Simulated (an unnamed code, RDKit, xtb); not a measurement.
**C6H8BN: ranking a sample of isomers**

Which of a sample of isomers of C6H8BN is the most stable in the gas at 298.15 K, and what are its properties? The sample is small against all isomers, and the most stable one of this formula need not be in it.

The funnel: GFN2-xTB relaxations, single points with a density functional, relaxations at PBE-D3(BJ)/def2-SVP, harmonic vibrations (at GFN2-xTB), and a last energy at a higher level. All values are calculated.

**1. Candidates**

Isomers were taken from a list of plausible structures; this is a sample, not all of them. That gives 3 candidates.

Candidates are built by distance geometry, with a force field where one applies, in up to four conformers (letters a to d).

**2. Cheap relaxation of all starts**

All 3 starts are relaxed the same way. One of them, c142a (taken from a list of positional isomers, embedded by distance geometry and UFF), in full:

File start.xyz:

```xyz
16
c142a
C      0.312918    -0.132079     1.103144
C      1.589977    -0.412107     1.459582
C      2.686625     0.334567     1.071958
C      2.504215     1.427827     0.234640
C      1.238568     1.734535    -0.237490
C      0.070514     0.987188     0.198722
B     -0.878701    -1.020699     1.579989
N     -1.218970     1.338651    -0.323591
H     -2.037368    -0.869966     1.247116
H     -0.677410    -1.936602     2.337585
H      1.757962    -1.277364     2.157724
H      3.650360     0.092620     1.406863
H      3.309736     2.026476    -0.069364
H      1.058453     2.571582    -0.877949
H     -1.277867     2.208835    -0.930435
H     -2.092298     0.815243    -0.048359
```

Started as:

```
$ xtb start.xyz --gfn 2 --opt
```

What it wrote, cut to the lines that bear on the results:

```text
* xtb version 6.7.1
[...]
          :  # basis functions                  40          :
[...]
          :  # electrons                        40          :
[...]
          :  Hamiltonian                  GFN2-xTB          :
[...]
          :  net charge                          0          :
          :  unpaired electrons                  0          :
[...]
   *** convergence criteria satisfied after 13 iterations ***
[...]
   *** GEOMETRY OPTIMIZATION CONVERGED AFTER 13 ITERATIONS ***
[...]
   *** convergence criteria satisfied after 3 iterations ***
[...]
         ::                     SUMMARY                     ::
         :::::::::::::::::::::::::::::::::::::::::::::::::::::
         :: total energy             -21.054897591478 Eh    ::
         :: gradient norm              0.000555157208 Eh/a0 ::
         :: HOMO-LUMO gap              2.636425539283 eV    ::
         ::.................................................::
         :: SCC energy               -21.423359313960 Eh    ::
         :: -> isotropic ES            0.028318640545 Eh    ::
         :: -> anisotropic ES          0.007592064788 Eh    ::
         :: -> anisotropic XC          0.011225993004 Eh    ::
         :: -> dispersion             -0.012421974988 Eh    ::
         :: repulsion energy           0.368461722481 Eh    ::
         :: add. restraining           0.000000000000 Eh    ::
         :: total charge              -0.000000000000 e     ::
         :::::::::::::::::::::::::::::::::::::::::::::::::::::
[...]
        20        2.0000           -0.3590428              -9.7701 (HOMO)
        21                         -0.2621560              -7.1336 (LUMO)
[...]
     #   Z          covCN         q      C6AA      α(0)
     1   6 C        2.885    -0.099    30.491     9.053
     2   6 C        2.925    -0.026    28.641     8.776
     3   6 C        2.913    -0.047    29.172     8.857
     4   6 C        2.919    -0.022    28.566     8.765
     5   6 C        2.921    -0.062    29.546     8.914
     6   6 C        2.900     0.087    26.064     8.371
     7   5 B        2.784     0.221    17.994     7.092
     8   7 N        2.644    -0.264    26.839     7.694
     9   1 H        0.938    -0.120     6.292     3.922
    10   1 H        0.939    -0.106     5.784     3.760
    11   1 H        0.926     0.032     2.564     2.504
    12   1 H        0.926     0.023     2.688     2.564
    13   1 H        0.926     0.027     2.636     2.539
    14   1 H        0.925     0.020     2.733     2.585
[...]
molecular dipole:
                 x           y           z       tot (Debye)
 q only:       -0.371       0.493      -0.317
   full:       -0.370       0.719      -0.309       2.201
molecular quadrupole (traceless):
[...]
          | TOTAL ENERGY              -21.054897591478 Eh   |
          | GRADIENT NORM               0.000555157208 Eh/α |
          | HOMO-LUMO GAP               2.636425539283 eV   |
           -------------------------------------------------
[...]
```

**3. The minima found**

3 of the 3 relaxations converged. 3 distinct structures remain:

```
label  start  SMILES after     spin  energy (kcal/mol)
c512a  drawn  Bc1ccc(N)cc1  singlet                0.0
c142a  drawn    Bc1ccccc1N  singlet                0.2
c929a  drawn  Bc1cccc(N)c1  singlet                2.1
```

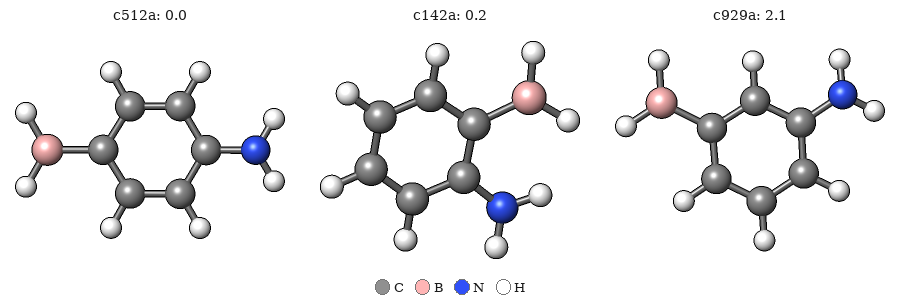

The 3 lowest minima that did not fall apart, with their GFN2-xTB energies in kcal/mol.

**4. Screening with a density functional**

A choice of the minima (the low ones first, few conformers of a pattern, up to a cap) and the lowest that fell apart get a single point at r2SCAN-D4/def2-SVP on the tight-binding geometry, and one at HF/STO-3G for comparison. Some singlets are also tried as triplets at the same geometry (label ending in t). The first, c512a:

File input.yaml:

```yaml
crystal:
  periodic: [false, false, false]
  atoms:
    - {symbol: C, position_ang: [-0.499207, 0.026067, 1.319499]}
    - {symbol: C, position_ang: [0.769035, -0.553099, 1.494225]}
    - {symbol: C, position_ang: [1.884892, -0.091194, 0.836372]}
    - {symbol: C, position_ang: [1.790083, 0.991886, -0.043201]}
    - {symbol: C, position_ang: [0.537953, 1.583774, -0.239046]}
    - {symbol: C, position_ang: [-0.567489, 1.109716, 0.426990]}
    - {symbol: B, position_ang: [-1.736746, -0.490961, 2.064160]}
    - {symbol: N, position_ang: [2.908459, 1.500764, -0.651414]}
    - {symbol: H, position_ang: [-2.779272, 0.016787, 1.899551]}
    - {symbol: H, position_ang: [-1.644691, -1.391600, 2.807248]}
    - {symbol: H, position_ang: [0.868889, -1.391579, 2.168839]}
    - {symbol: H, position_ang: [2.848060, -0.558578, 0.992140]}
    - {symbol: H, position_ang: [3.732357, 0.924007, -0.672199]}
    - {symbol: H, position_ang: [2.776585, 2.110858, -1.440181]}
    - {symbol: H, position_ang: [0.453974, 2.419373, -0.920933]}
    - {symbol: H, position_ang: [-1.524248, 1.583032, 0.257497]}
basis:
  gaussian: {orbitals: def2-SVP}
scf: {lower_state_search: off}
output: {orbitals: {seedname: orbitals}}
hamiltonian: {xc: {name: r2SCAN}, dispersion: d4}
```

Started as:

```
$ dft run input.yaml --threads 2 --pin off --max-ram 5220MiB --events-out events.jsonl --progress --plain --runs-dir runs
```

What it wrote, cut to the lines that bear on the results:

```text
Warning: RAYON_NUM_THREADS=2 ignored (pool sized by the plan → 2); use --threads N
Functional definition: r2SCAN
  name "r2SCAN"
[...]
1738 factors; their error is unknown
[...]
mean field -8507.03039335 eV, -312.6276006832 hartree, gradient 7.4e-6 eV, S^2 0.000000; 0 other end points of the search recorded, 0 dependent functions left out
reference -8507.03040505 eV, -312.6276011132 hartree; 28, 28 occupied and 124, 124 virtual orbitals, 1738 factors
Total energy: -8507.14267696 eV, -312.6317270299 hartree
Checks for a lower state left out: stability, starts, cluster_reference, orbital_swaps, neighbouring_geometries, increment
```

It took 5.1 s on 2 threads of Intel Xeon at 2.50GHz (Skylake/Cascade Lake), shared host; peak memory 0.21 GiB.

Relative energies in kcal/mol, each column from its lowest structure that stays in one piece:

```
 label        SMILES     spin  GFN2-xTB  HF/STO-3G  r2SCAN-D4/def2-SVP
 c512a  Bc1ccc(N)cc1  singlet       0.0        0.0                 0.0
 c142a    Bc1ccccc1N  singlet       0.2        1.3                 0.3
 c929a  Bc1cccc(N)c1  singlet       2.1        2.6                 4.4
c142at    Bc1ccccc1N  triplet         –          –                60.6
c929at  Bc1cccc(N)c1  triplet         –          –                65.7
c512at  Bc1ccc(N)cc1  triplet         –          –                70.3
```

**5. Relaxing the best candidates**

3 candidates are relaxed at PBE-D3(BJ)/def2-SVP (chosen among the lowest in one piece). The first, c512a:

Edit input.yaml of step 4 so:

```diff
@@ -10,3 +10,3 @@
     - {symbol: B, position_ang: [-1.736746, -0.490961, 2.064160]}
-    - {symbol: N, position_ang: [2.908459, 1.500764, -0.651414]}
+    - {symbol: "N", position_ang: [2.908459, 1.500764, -0.651414]}
     - {symbol: H, position_ang: [-2.779272, 0.016787, 1.899551]}
@@ -20,5 +20,10 @@
 basis:
-  gaussian: {orbitals: def2-SVP}
-scf: {lower_state_search: off}
-output: {orbitals: {seedname: orbitals}}
-hamiltonian: {xc: {name: r2SCAN}, dispersion: d4}
+  gaussian:
+    orbitals: def2-SVP
+hamiltonian:
+  xc: pbe
+  dispersion: d3bj
+scf:
+  lower_state_search: off
+relax:
+  f_tol: 0.006
```

Started as:

```
$ dft run input.yaml --threads 2 --pin off --max-ram 5220MiB --events-out events.jsonl --progress --plain --runs-dir runs
```

What it wrote, cut to the lines that bear on the results:

```text
Warning: RAYON_NUM_THREADS=2 ignored (pool sized by the plan → 2); use --threads N
[...]
Functional definition: PBE
  name "PBE"
[...]
1738 factors; their error is unknown
[...]
mean field -8500.88876635 eV, -312.4019000539 hartree, gradient 5.0e-6 eV, S^2 0.000000; 0 other end points of the search recorded, 0 dependent functions left out
[...]
reference -8500.88880564 eV, -312.4019014980 hartree; 28, 28 occupied and 124, 124 virtual orbitals, 1738 factors
relax step   1: F+E_penalty+E_count = -8501.32097186 eV  Δ(F+E_penalty+E_count) = +0.000e0 eV  max|allowed force component| = 1.071e0 eV/Å  Δτ_max = 0.0000 Å  (20 SCF iters, accepted)
[...]
relax step   6: F+E_penalty+E_count = -8501.47783194 eV  Δ(F+E_penalty+E_count) = -3.157e-5 eV  max|allowed force component| = 1.612e-2 eV/Å  Δτ_max = 0.0022 Å  (24 SCF iters, accepted)
[...]
Atom 7 at     2.912349     1.470084    -0.703077 Å, force    -0.002758    -0.001106     0.001808 eV/Å
Atom 8 at    -2.835445     0.030230     1.899045 Å, force    -0.000079     0.000120    -0.000003 eV/Å
Atom 9 at    -1.655655    -1.436287     2.842014 Å, force     0.000026    -0.000192    -0.000044 eV/Å
Atom 10 at     0.871115    -1.418365     2.200416 Å, force    -0.000131     0.000439     0.000626 eV/Å
Atom 11 at     2.881779    -0.582617     1.001299 Å, force    -0.000272    -0.000603    -0.000102 eV/Å
Atom 12 at     3.784570     0.946934    -0.670356 Å, force    -0.000803     0.000646    -0.000198 eV/Å
Atom 13 at     2.811799     2.156293    -1.447746 Å, force     0.000306    -0.000694     0.000723 eV/Å
Atom 14 at     0.442606     2.449786    -0.947963 Å, force    -0.000465    -0.000153    -0.000133 eV/Å
Atom 15 at    -1.559596     1.603779     0.258096 Å, force    -0.000054     0.000208     0.000593 eV/Å
Dipole moment:     0.886548     0.325128    -0.603575 e Å
Checks for a lower state left out: stability, starts, cluster_reference, orbital_swaps, neighbouring_geometries, increment
```

Run time: 30 s. Hardware: 2 threads of Intel Xeon at 2.50GHz (Skylake/Cascade Lake), shared host; peak memory 0.21 GiB.

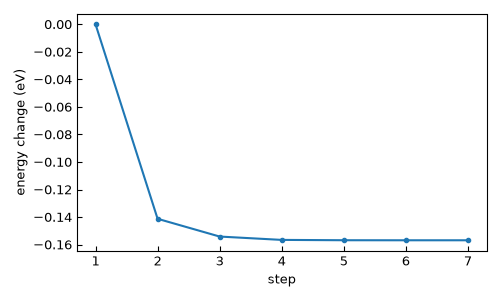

Energy along the run, all evaluated steps.

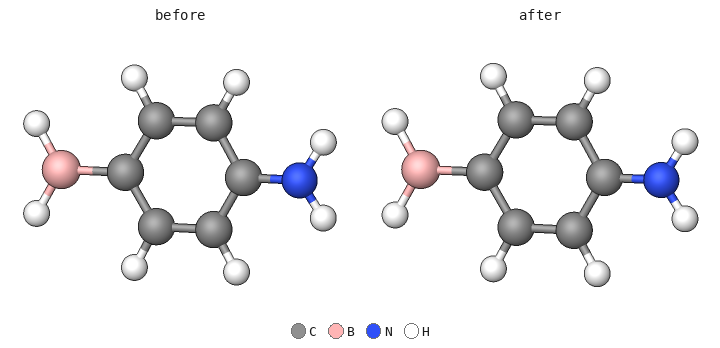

Before and after, at one scale.

After the run. Bond lengths: C1–C2 1.426 Å, C2–C3 1.390 Å, C3–C4 1.423 Å, C4–C5 1.423 Å, C1–C6 1.426 Å, C5–C6 1.390 Å, C1–B7 1.528 Å, C4–N8 1.368 Å, B7–H9 1.220 Å, B7–H10 1.220 Å, C2–H11 1.102 Å, C3–H12 1.102 Å, N8–H13 1.018 Å, N8–H14 1.018 Å, C5–H15 1.102 Å, C6–H16 1.102 Å. Some angles: C1–C2–C3 122.4°, C2–C1–C6 116.2°, C2–C1–B7 121.9°, C6–C1–B7 121.9°, C2–C3–C4 120.2°, C3–C4–C5 118.5°, C3–C4–N8 120.8°, C5–C4–N8 120.8°, C4–C5–C6 120.2°, C1–C6–C5 122.4°.

**6. The relaxed candidates**

```
label     spin  r2SCAN-D4/def2-SVP (kcal/mol)  PBE-D3(BJ)/def2-SVP, relaxed (kcal/mol)  time
c142a  singlet                            0.3                                      0.0  57 s
c512a  singlet                            0.0                                      0.2  30 s
c929a  singlet                            4.4                                      4.5  31 s
```

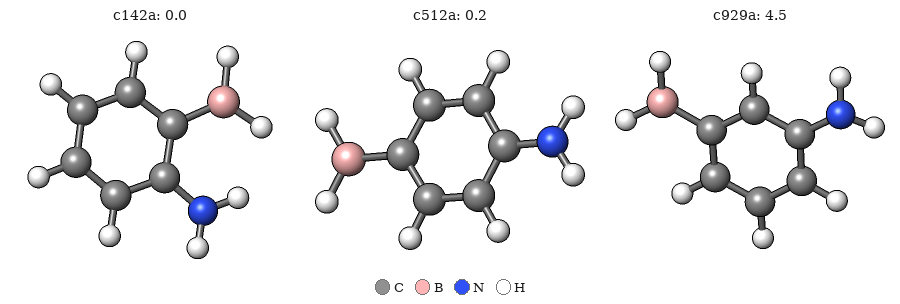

The relaxed structures, with energies at PBE-D3(BJ)/def2-SVP in kcal/mol.

(Continued in part 2 of 2.)
